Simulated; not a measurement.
# Sensitivity of the G0W0 gap of HfS2/HfS2 (1T bilayer)

Aim: change settings of a G0W0 run on HfS2/HfS2 (1T bilayer) and see what moves.

Calculated with an electronic-structure code; G0W0 on PBEsol, plane waves, PAW; PAW set soft_1.

## 1. The starting structure

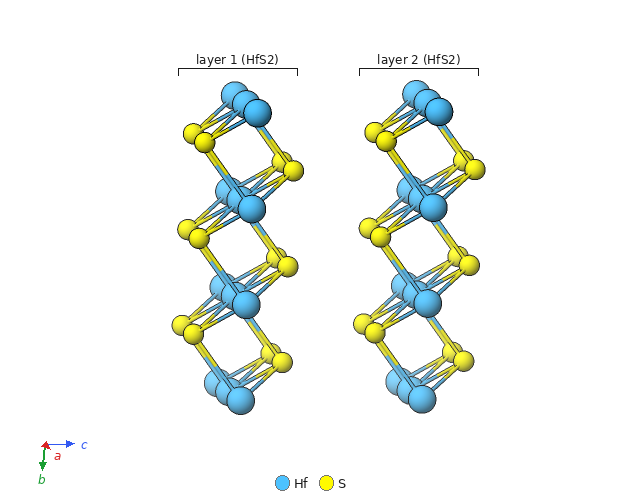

Start, viewed from the side, with the c axis across the page; hafnium blue, sulfur yellow. 2×3×1 cells are drawn. Some periodic images of atoms are drawn too.

The cell holds 6 atoms: 2 Hf and 4 S. Its edges and angles: a = 3.564 Å, b = 3.564 Å, c = 40.200 Å, α = 90.0°, β = 90.0°, γ = 120.0°. Regions: layer 1 (HfS2), 3 atoms (1 Hf and 2 S); layer 2 (HfS2), 3 atoms (1 Hf and 2 S). Vacuum lies along c.

The structure was relaxed with PBEsol-D3(BJ). The runs that relaxed it are not among those shown. Spin-orbit coupling is left out unless a step names it. The Coulomb interaction is cut off across the vacuum.

## 2. The base run: 6×6×1 mesh, 652 empty bands, screening to 75 eV, PAW set soft_1 files

Now the one-shot GW correction: screening in the RPA, then the self-energy of the levels asked for. This step takes PAW set soft_1 files.

input.yaml reads:

```yaml
crystal:
  lattice:
    - [3.5640158242, 0.0, 0.0]
    - [-1.7820079121, 3.0865282433, 0.0]
    - [0.0, 0.0, 40.2]
  atoms:
    - { symbol: Hf, position: [0.0, 0.0, 0.4303632353] }
    - { symbol: S, position: [0.3333333333, 0.6666666667, 0.4665628858] }
    - { symbol: S, position: [0.6666666667, 0.3333333333, 0.3941438441] }
    - { symbol: Hf, position: [0.0, 0.0, 0.5696367647] }
    - { symbol: S, position: [0.3333333333, 0.6666666667, 0.6058561559] }
    - { symbol: S, position: [0.6666666667, 0.3333333333, 0.5334371142] }
  periodic: [true, true, false]
kpoints:
  mp_grid: { grid: [6, 6, 1] }
hamiltonian:
  xc: pbesol
  pseudopotentials: { kind: paw, paw: { folder: soft_1 }, xc_functional: pbe }
scf:
  occupations: { method: fixed }
  convergence: { dr2_threshold: 1.0e-10 }
gw:
  n_empty_bands: 652
  ecut_chi: 75.0
  qp_bands: [v2, c2]
  qp_kpoints: band_edges
  screening: { model: contour_deformation }
```

The run is started by

```console
> dft run input.yaml --threads 8 --pin off --max-ram 17510MiB --backend cpu --events-out ev --progress --plain --runs-dir out
```

Numbers of over 12 decimals in the logs are rounded to 6 here.

Log:

```text
Engine: dft, aarch64-unknown-linux-gnu
Pseudopotentials: kind: paw
Pseudopotential: Hf, paw, valence charge 26, recommended cutoff 420 eV (normal), soft_1/Hf.paw
Pseudopotential: S, paw, valence charge 6, recommended cutoff 420 eV (normal), soft_1/S.paw
Functional definition: PBEsol
  exchange = pbesol_x
  correlation = pbesol_c
Crystal: 6 atoms, lattice volume = 442.218 Å³
Basis set: ecut = 420 eV, 8505 PW (Γ)
Bands: 46, of which v1, the nominal top of the filled ones, is band 38 counted from 1 (37 counted from 0)
Symmetry: 12 space group operations
Space group: P-3m1 (ITA 164), of the structure as read, at distance tolerance 7.6e-5 Å
k-points: 7 of 36
Non-local potential: Hf, projectors of the file, l = 0: 3, l = 1: 2, l = 2: 2, l = 3: 3
Non-local potential: S, projectors of the file, l = 0: 2, l = 1: 2, l = 2: 1
PAW form: soft (Blöchl's): semilocal exchange-correlation on the pseudo side does not see the compensation charge
PAW frozen core: Hf, regenerated for the run's functional, and the local potential with it (the file was generated under x = pbe(κ = 0.804, μ = 0.219515), c = pbe(β = 0.066725))
PAW frozen core: S, regenerated for the run's functional, and the local potential with it (the file was generated under x = pbe(κ = 0.804, μ = 0.219515), c = pbe(β = 0.066725))
PAW one-centre angular grid: Hf, 590 points (default); XC on 64 Gauss nodes
PAW one-centre angular grid: S, 110 points (default); XC on 64 Gauss nodes
Initial density: superposition of atomic densities (neutral atoms: chi_scale 0, normalization atom)
Initial wavefunctions: pseudopotential atomic-orbital guess
Functional: x = pbesol(κ = 0.804, μ = 0.123457), c = pbesol(β = 0.046)
SCF iter   1: F=—  HF=-34748.135151 eV  |F-HF|=—  |Δ(HF+E_count)|=         —  Δρ=2.69e-2  dr2=4.75e0  ethr=3.10e-3  ⟨swp⟩=7.0  Hψ=1596  notcnv=0  defer=39
preconditioner: auto → Resta (q_TF=auto, 2.034 Å⁻¹)  ε∞=2.4  [insulator: Δε(μ)=1.751 eV  Ē_g=11.573 eV  n_scr=26 (ndim 8)  ℏωp=13.7 eV  f_vac=0.701  ε∞_Penn≈2.4  vacuum switching on, ρ_ref=9.7e-3 e/Å³]
SCF iter   2: F=—  HF=-34746.714518 eV  |F-HF|=—  |Δ(HF+E_count)|=    1.42e0  Δρ=1.06e-2  dr2=5.57e-1  ethr=3.10e-3  ⟨swp⟩=4.1  Hψ=754  notcnv=0  defer=39
SCF iter   3: F=—  HF=-34746.605566 eV  |F-HF|=—  |Δ(HF+E_count)|=   1.09e-1  Δρ=5.17e-3  dr2=1.11e-1  ethr=7.33e-4  ⟨swp⟩=3.3  Hψ=734  notcnv=0  defer=40
SCF iter   4: F=—  HF=-34746.598250 eV  |F-HF|=—  |Δ(HF+E_count)|=   7.32e-3  Δρ=2.35e-3  dr2=1.50e-2  ethr=1.46e-4  ⟨swp⟩=3.4  Hψ=716  notcnv=0  defer=42
SCF iter   5: F=—  HF=-34746.599935 eV  |F-HF|=—  |Δ(HF+E_count)|=   1.69e-3  Δρ=5.27e-4  dr2=1.38e-3  ethr=1.98e-5  ⟨swp⟩=3.4  Hψ=731  notcnv=0  defer=42
[...]
E_paw        = -17523.458030  (= ΣΔE_a)
  E_vpaw       = -165.290765  (= ΣTr[D̂ρ^β])
  E_aug_tail   = 0.000176  (compensation charges beyond the density's cutoff)
  E_ewald      = 149937.217246
  E_core_change = 2.749910  (= ΣΔE_core)
  E_smearing   = -0.000000  (= −TS)
  E_closure    = -0.000000  (closes the sum)
  Σ components = -34746.598816   (vs F -34746.598816, Δ=0.00e0)
--- Band table (eV; the first three rows and the last of 7) ---
  k-point 0: bands = [... 34 lower, -6.3240, -6.3240, -6.1953, -6.1953, -4.3166, -4.3166, -4.2757, -4.2757, ... 4 higher]
  k-point 1: bands = [... 34 lower, -7.1053, -6.9822, -6.8124, -6.4787, -4.4832, -4.4541, -3.4690, -3.4544, ... 4 higher]
  k-point 2: bands = [... 34 lower, -7.6121, -7.4479, -7.2470, -6.9918, -5.0812, -5.0079, -2.5283, -2.4496, ... 4 higher]
  k-point 6: bands = [... 34 lower, -8.4103, -8.1611, -8.1611, -7.9977, -3.5376, -3.3999, -2.8433, -2.8433, ... 4 higher]
--- G₀W₀: contour deformation, 7 samples at zero and on the imaginary axis and 1 off it, 36 q-points, 652 empty bands' worth ---
  eigenvalues of the whole cell's RPA ε∞ on this k-mesh (on a slab, of 1 + 4πα/V) = 1.2314, 4.6868, 4.6868; static W/v taken at q = 0 is 0.388203
  bands read: the sum over 690 bands ends inside a degenerate multiplet in 1 slot, whose members it reads at an even weight; the widest, k=6: bands 690 to 691 (counted from 1) at 1/2 each
  gw.qp_kpoints: band_edges: 4 of 7 stored k-points solved, in 1 pass; an edge of the gap read off the rows below is read off those points alone
    valence top: of the k-points left out ik 4 came nearest to being solved in a further pass, in band 38 (counted from 1, as in the quasiparticle table): it holds the edge there only if its correction is more favourable than any solved in that band by at least 0.688 eV; those differ by 0.078 eV
    conduction bottom: of the k-points left out ik 5 came nearest to being solved in a further pass, in band 39 (counted from 1, as in the quasiparticle table): it holds the edge there only if its correction is more favourable than any solved in that band by at least 0.948 eV; those differ by 0.148 eV
    ik  band        ε_KS         Σx   Σc(E_QP)       V_xc       Z   E_QP_lin       E_QP  E_QP is
     0    37     -6.1953   -18.7015     1.7967   -16.5087  0.7323    -6.5957    -6.5913  root
     0    38     -6.1953   -18.7015     1.7967   -16.5087  0.7323    -6.5957    -6.5913  root
     0    39     -4.3166   -10.8485    -4.5148   -16.1020  0.7362    -3.5581    -3.5779  root
     0    40     -4.3166   -10.8485    -4.5148   -16.1020  0.7362    -3.5581    -3.5779  root
     1    37     -6.8124   -18.1865     1.7409   -16.0662  0.7284    -7.1963    -7.1919  root
     1    38     -6.4787   -18.1126     1.9512   -15.7538  0.7242    -6.8914    -6.8863  root
     1    39     -4.4832   -10.5669    -4.2445   -15.4872  0.7380    -3.7915    -3.8074  root
     1    40     -4.4541   -10.5865    -4.2908   -15.5571  0.7364    -3.7579    -3.7744  root
[...]
3    37     -7.3001   -18.1505     2.2638   -15.4360  0.7148    -7.7584    -7.7507  root
     3    38     -7.2234   -18.7458     2.2779   -15.9939  0.7232    -7.7047    -7.6973  root
     3    39     -5.2955   -10.3783    -3.7338   -14.7027  0.7420    -4.6947    -4.7050  root
     3    40     -5.2115   -10.5368    -3.6919   -14.8225  0.7407    -4.6070    -4.6176  root
[key lines of the parts left out:]
SCF converged after 14 iterations
Free energy (F): -34746.598816 eV
Fermi energy:    -6.195290 eV
```

Elapsed: 5.1 min, on 8 threads of Arm Neoverse V1, shared host; peak memory 8.6 GiB; 39 min of CPU time.

In the SCF lines HF is the Harris–Foulkes energy and dr2 the Hartree energy of the density residual, in eV; the loop may stop once dr2 is under the threshold and the program's other checks hold. Hψ counts applications of the Hamiltonian.

This step gave:

```
bands summed                                 : 690
plane waves in the screening matrix          : 711
q-points in the mesh                         : 36
G0W0 gap on the mesh                         : 1.886 eV
k of the valence top                         : 0, 0, 0
k of the conduction bottom                   : 0, -0.5, 0
starting gap on the mesh                     : 0.8998 eV
Z at the valence top                         : 0.7323
Z at the conduction bottom                   : 0.7420
least direct G0W0 gap on the computed points : 2.953 eV
```

The gap on the mesh goes from 0.90 eV to 1.89 eV, a correction of +0.99 eV. Between the two edge states, bare exchange in place of the xc potential would open the gap by 6.52 eV, and correlation takes back 5.53 eV.

## 3. Variant: low screening cutoff

input.yaml: that of step 2 with these lines changed.

```diff
@@ -14,3 +14,3 @@
 kpoints:
-  mp_grid: { grid: [6, 6, 1] }
+  mp_grid: { grid: [3, 3, 1] }
 hamiltonian:
@@ -20,6 +20,5 @@
   occupations: { method: fixed }
-  convergence: { dr2_threshold: 1.0e-10 }
 gw:
-  n_empty_bands: 652
-  ecut_chi: 75.0
+  n_empty_bands: 1319
+  ecut_chi: 55
   qp_bands: [v2, c2]
```

Log:

```text
[...]
Crystal: 6 atoms, lattice volume = 442.218 Å³
Basis set: ecut = 420 eV, 8505 PW (Γ)
Bands: 46, of which v1, the nominal top of the filled ones, is band 38 counted from 1 (37 counted from 0)
[... 1 set-up line as in the run before ...]
[...]
k-points: 3 of 9
[...]
SCF iter   1: F=—  HF=-34747.810430 eV  |F-HF|=—  |Δ(HF+E_count)|=         —  Δρ=2.80e-2  dr2=5.18e0  ethr=3.10e-3  ⟨swp⟩=7.0  Hψ=691  notcnv=0  defer=16
[...]
SCF iter  11: F=-34746.113058 eV  HF=-34746.113058 eV  |F-HF|=9.50e-9  |Δ(HF+E_count)|=   3.18e-7  Δρ=1.77e-6  dr2=2.19e-8  ethr=1.32e-10  ⟨swp⟩=27.7  Hψ=1118  notcnv=0
SCF 1 converged in 11 iterations: F = -34746.113058 eV  dr2 = 2.19e-8
[...]
NSCF: frozen V_eff on 3 k-points
G₀W₀ screening: q 1/3
[... further progress lines ...]
[...]
SCF converged after 11 iterations
Free energy (F): -34746.113058 eV
[...]
Internal energy: -34746.113058 eV  (E = F + TS)
E sigma→0 (E₀):  -34746.113058 eV
Fermi energy:    -6.148494 eV
[...]
--- Band table (eV) ---
  k-point 0: bands = [... 34 lower, -6.2777, -6.2777, -6.1485, -6.1485, -4.3518, -4.3518, -4.3116, -4.3116, ... 4 higher]
  k-point 1: bands = [... 34 lower, -7.5837, -7.4128, -7.2121, -6.9599, -5.1067, -5.0318, -2.5562, -2.4776, ... 4 higher]
  k-point 2: bands = [... 34 lower, -8.3892, -8.1408, -8.1408, -7.9668, -3.5790, -3.4462, -2.8601, -2.8601, ... 4 higher]
[...]
0    37     -6.1485   -19.0427     2.3284   -16.5103  0.7204    -6.3538    -6.3525  root
     0    38     -6.1485   -19.0427     2.3284   -16.5103  0.7204    -6.3538    -6.3525  root
     0    39     -4.3518   -10.5353    -5.0233   -16.1085  0.7235    -3.7904    -3.8020  root
     0    40     -4.3518   -10.5353    -5.0233   -16.1085  0.7235    -3.7904    -3.8020  root
     1    37     -7.2121   -18.6865     2.5006   -15.9083  0.7110    -7.4922    -7.4897  root
     1    38     -6.9599   -18.0211     2.2823   -15.5948  0.7134    -7.1046    -7.1039  root
     1    39     -5.1067   -10.0738    -4.3324   -14.7705  0.7301    -4.7383    -4.7424  root
     1    40     -5.0318   -10.1157    -4.3271   -14.8829  0.7282    -4.5854    -4.5918  root
```

Run time: 3.5 min. Hardware: 8 threads; peak memory 9.6 GiB.

Against the base:

```tsv
setting	base	variant
mesh	6×6×1	3×3×1
empty bands	652	1319
screening cutoff (eV)	75.0	55
```

```tsv
quantity	variant	base
starting gap on the mesh	1.042	0.900
G0W0 gap on the mesh	1.610	1.886
least direct G0W0 gap on the computed points	2.361	2.953
Z at the valence top	0.720	0.732
Z at the conduction bottom	0.730	0.742
```

## 4. Outcome

| Item | Value |
| --- | --- |
| base | 1.89 eV, 5.1 min |
| low screening cutoff | 1.61 eV, 3.5 min |

What this shows: Low screening cutoff: the gap moves by −0.28 eV; such settings are too crude to quote. The variant differs from the base in mesh, empty bands and screening cutoff together, so the change can't be laid to one of them. All runs here use a coarse mesh and modest cutoffs; they test settings and are not final values. The mesh in the plane is coarse for a sheet; gap and any exciton binding can still move on denser ones. The many-body steps are scalar-relativistic: spin-orbit coupling is not in them.

[Paths, hosts, dates, memory and timing lines, banners, echoed tables and standing remarks are left out of the program output.]

[Logs are printed without paths, hosts, clocks, repeated set-up lines and the standing remarks that a program may print on its own settings, such as how far it seeks lower states.]

[Runs of the session that timed out or met a known fault of the program may be left out.]

[Cells called generated may have been cut or substituted from an entry of the Crystallography Open Database or the Materials Project.]

[Hosts, paths, dates, database ids (printed as entryN), source tags and the programs' standing remarks are cut or masked in the printed files.]
